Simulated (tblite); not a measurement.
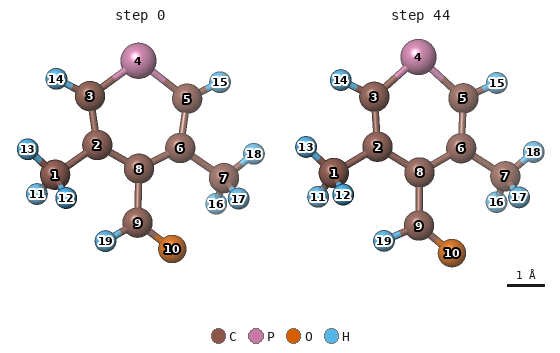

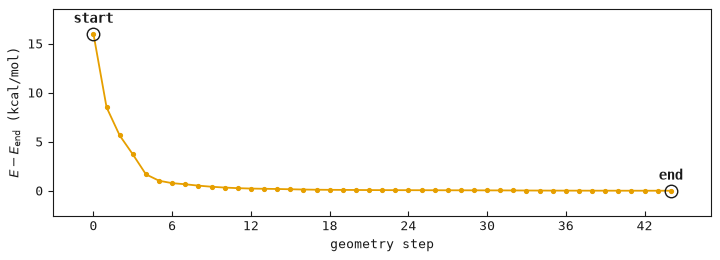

First and last geometry of a relaxation of C₈H₉OP, with the history of the run. A ball-and-stick model, seen at a tilt.

All numbers below come from GFN2-xTB geometry optimisation, gas phase in tblite. 

**What do the curves and the structures tell?**

It converged. The largest moves after the best rigid fit, 0.14 Å, are those of H11 and H12. By element the largest moves are H 0.14 Å, C 0.12 Å, O 0.11 Å, P 0.10 Å. Among the contacts that change: C6–C8 1.363 → 1.413 Å, C2–C8 1.372 → 1.414 Å, C1–H13 1.124 → 1.088 Å, C9–O10 1.243 → 1.210 Å. Among the angles between lasting bonds that change: C2–C3–P4 116.0° → 126.9°, C3–P4–C5 109.6° → 99.2°, P4–C5–C6 116.8° → 127.0°. After 44 geometry steps the energy has fallen by 16.0 kcal/mol. The run took 0.35 s on 1 thread of Intel(R) Xeon(R) Platinum 8488C, on a shared host.

```csv
step,"E − E(0), kcal/mol"
0,0.00
1,-7.50
2,-10.37
3,-12.29
4,-14.33
5,-14.98
6,-15.23
7,-15.35
8,-15.49
9,-15.60
10,-15.68
12,-15.78
14,-15.83
15,-15.85
17,-15.90
19,-15.92
21,-15.94
23,-15.95
24,-15.95
26,-15.95
28,-15.96
30,-15.97
31,-15.97
33,-15.98
35,-15.99
37,-16.00
39,-16.00
40,-16.00
42,-16.00
44,-16.00
```
